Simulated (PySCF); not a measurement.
## C7H12O: NMR shielding calculation

The run: NMR shielding calculation of C7H12O, SMILES COCC1=CCCC1. Method and program: GIAO OLYP/6-311G** NMR shielding, non-relativistic, gas phase (PySCF 2.14.0).

The geometry comes from this level: GFN2-xTB. It belongs to a series of runs on one base structure; here: OLYP/6-311G**; guess vsap. Figures and captions count atoms from 1; the log counts them from 0 in places.

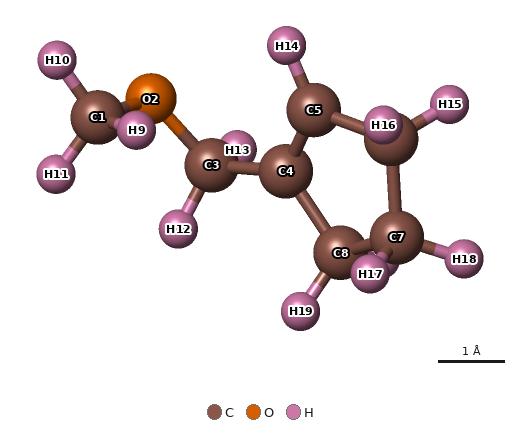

Figure 1. The structure (ball-and-stick view, seen at a tilt; atoms are numbered from 1 in the order of the input).

### The input
```
{"job": {"kind": "nmr", "xc": "OLYP", "basis": "6-311G**", "pop": false, "scf": {"guess": "vsap"}}, "charge": 0, "multiplicity": 1}
C      2.622473    -0.772792     0.598939
O      2.064556    -1.283505    -0.586012
C      1.256616    -0.353593    -1.271364
C     -0.064674    -0.085940    -0.612351
C     -0.696496    -0.847585     0.268250
C     -2.017378    -0.271649     0.678722
C     -1.991692     1.150063     0.089896
C     -0.862399     1.144263    -0.954527
H      1.849793    -0.411289     1.285691
H      3.166291    -1.592785     1.063286
H      3.317159     0.050126     0.384679
H      1.799971     0.596460    -1.406371
H      1.090892    -0.791083    -2.263028
H     -0.344844    -1.791180     0.647420
H     -2.830371    -0.868440     0.256035
H     -2.144694    -0.267298     1.762510
H     -1.761274     1.869018     0.876656
H     -2.948718     1.428821    -0.347190
H     -0.256232     2.050726    -0.912202
H     -1.254128     1.058343    -1.971771
```

The first line tells a small driver script what to run in PySCF; the rest is the geometry in Å.

Hardware: 1 CPU thread, shared host.

Run as:
```bash
OMP_NUM_THREADS=1 python <driver script> task.json out
```

### Output
```
final grid: 154128 points
cycle   1  E = -335.1524002311  dE =  1.179e+01  |g| = 6.400e+00  |ddm| = 3.292e+01
cycle   2  E = -301.0816735617  dE =  3.407e+01  |g| = 1.206e+01  |ddm| = 3.376e+01
cycle   3  E = -340.5789711156  dE = -3.950e+01  |g| = 5.884e+00  |ddm| = 8.784e+00
cycle   4  E = -344.6540146221  dE = -4.075e+00  |g| = 3.627e+00  |ddm| = 6.058e+00
cycle   5  E = -347.9604206701  dE = -3.306e+00  |g| = 2.024e+00  |ddm| = 5.028e+00
cycle   6  E = -348.9372895835  dE = -9.769e-01  |g| = 8.003e-01  |ddm| = 3.298e+00
cycle   7  E = -349.0514951971  dE = -1.142e-01  |g| = 4.066e-01  |ddm| = 9.254e-01
cycle   8  E = -349.0785035281  dE = -2.701e-02  |g| = 2.520e-01  |ddm| = 4.850e-01
cycle   9  E = -349.0943215930  dE = -1.582e-02  |g| = 4.549e-02  |ddm| = 2.220e-01
cycle  10  E = -349.0947938799  dE = -4.723e-04  |g| = 1.610e-02  |ddm| = 5.109e-02
cycle  11  E = -349.0948529656  dE = -5.909e-05  |g| = 3.839e-03  |ddm| = 1.392e-02
cycle  12  E = -349.0948559078  dE = -2.942e-06  |g| = 2.095e-03  |ddm| = 5.503e-03
cycle  13  E = -349.0948567933  dE = -8.855e-07  |g| = 3.965e-04  |ddm| = 1.997e-03
cycle  14  E = -349.0948568265  dE = -3.320e-08  |g| = 1.312e-04  |ddm| = 5.031e-04
cycle  15  E = -349.0948568301  dE = -3.602e-09  |g| = 4.207e-05  |ddm| = 1.484e-04
cycle  16  E = -349.0948568304  dE = -2.915e-10  |g| = 2.495e-05  |ddm| = 5.558e-05
converged SCF energy = -349.0948568304

GIAO shielding tensors (ppm)
atom      isotropic    diamagn.    paramagn.     s11        s22        s33       span
  0 C      130.342     246.907    -116.565     95.112    110.185    185.730     90.618
  1 O      299.404     388.832     -89.428    270.837    290.302    337.072     66.235
  2 C      112.359     242.854    -130.496     86.104     95.791    155.181     69.077
  3 C       47.002     259.929    -212.926    -48.550     67.265    122.292    170.842
  4 C       63.577     251.185    -187.608    -26.478     69.484    147.725    174.203
  5 C      148.485     245.520     -97.036    123.913    151.649    169.892     45.979
  6 C      160.246     244.140     -83.894    132.611    172.766    175.360     42.749
  7 C      148.121     245.010     -96.889    121.737    151.851    170.776     49.039
  8 H       28.252      31.763      -3.511     23.754     28.540     32.463      8.709
  9 H       28.544      29.306      -0.762     25.108     26.149     34.375      9.267
 10 H       29.092      29.569      -0.477     25.646     26.787     34.844      9.198
 11 H       28.179      30.925      -2.747     23.186     29.629     31.721      8.534
 12 H       27.363      29.159      -1.796     23.004     27.705     31.380      8.376
 13 H       26.297      33.590      -7.293     24.297     25.195     29.398      5.101
 14 H       29.380      29.759      -0.379     25.075     27.892     35.174     10.099
 15 H       29.362      30.043      -0.680     25.351     27.830     34.906      9.555
 16 H       30.098      30.391      -0.293     25.067     29.093     36.134     11.067
 17 H       29.960      29.564       0.395     25.773     28.347     35.760      9.987
 18 H       29.846      31.346      -1.500     25.839     29.120     34.578      8.739
 19 H       29.546      30.688      -1.143     25.118     28.882     34.637      9.519
```

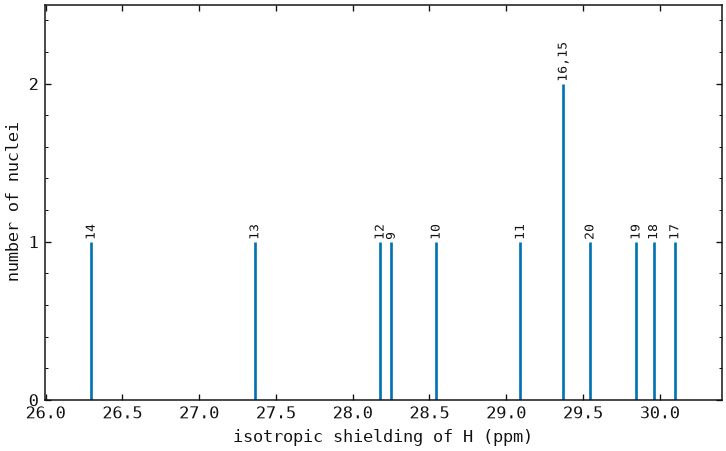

Figure 2. Isotropic shieldings of the hydrogen nuclei in this fixed geometry, labelled by atom number; shielding grows to the right, so chemical shift grows to the left. The least shielded is H14 (26.3 ppm), the most shielded H17 (30.1 ppm).

### Key numbers

```tsv
quantity	value
outcome	converged
total energy	−349.094857 hartree
HOMO	−5.34 eV
LUMO	−0.09 eV
dipole moment	1.19 D
isotropic shielding, C	47.0 to 160.2 ppm
isotropic shielding, O	299.4 ppm
isotropic shielding, H	26.3 to 30.1 ppm
wall time	61 s
peak memory	0.89 GiB
```

### Remarks

Settings chosen away from the usual ones: OLYP/6-311G**; guess vsap.

Hardware used: one thread of Arm Neoverse V1. The machine was shared with other jobs.
